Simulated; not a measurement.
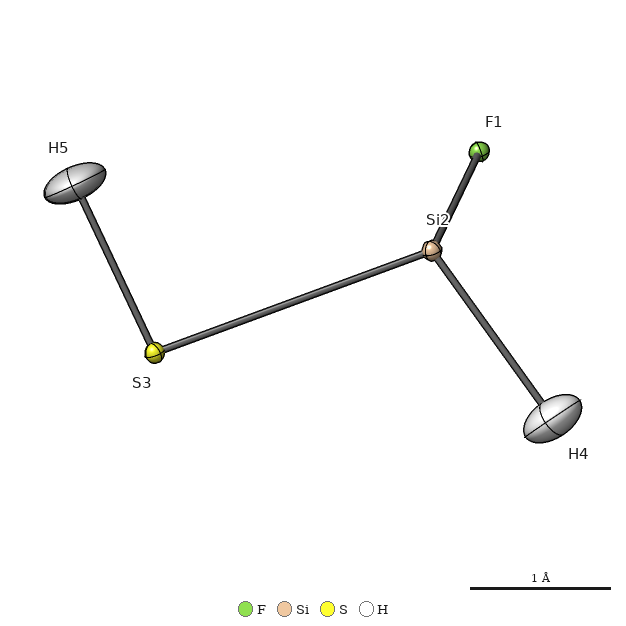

Displacement ellipsoids at the 50 % level, from the internal vibrations of the free molecule (harmonic, no overall translation or rotation; no half-axis is drawn under 0.075 Å). Charge 0, doublet. Vibrations computed with UKS PBE0-D4/def2-TZVP. Temperature: 0 K (zero-point motion alone).

Question: Which atom has the largest mean-square displacement?

Answer: H5, with U_eq = 0.0329 Å².

Question: Does H5 move more along its bond or across it?

Answer: Across it: the root-mean-square amplitude is 0.078 Å along the bond and up to 0.263 Å across, since bending and torsion are softer than stretching.

Give the displacement parameters, one line for each set of equivalent atoms.

| atom | U_eq (Å²) | rms amplitudes (Å) |
| --- | --- | --- |
| F1 | 0.00098 | 0.013, 0.024, 0.047 |
| Si2 | 0.00056 | 0.014, 0.022, 0.032 |
| S3 | 0.00038 | 0.006, 0.015, 0.029 |
| H4 | 0.0174 | 0.088, 0.141, 0.157 |
| H5 | 0.0329 | 0.078, 0.154, 0.263 |

The PBE0-D4/def2-TZVP vibrational analysis behind this (5 atoms in its input) took 53 s (wall time) on 2 threads (processor not recorded). The program was a development build.
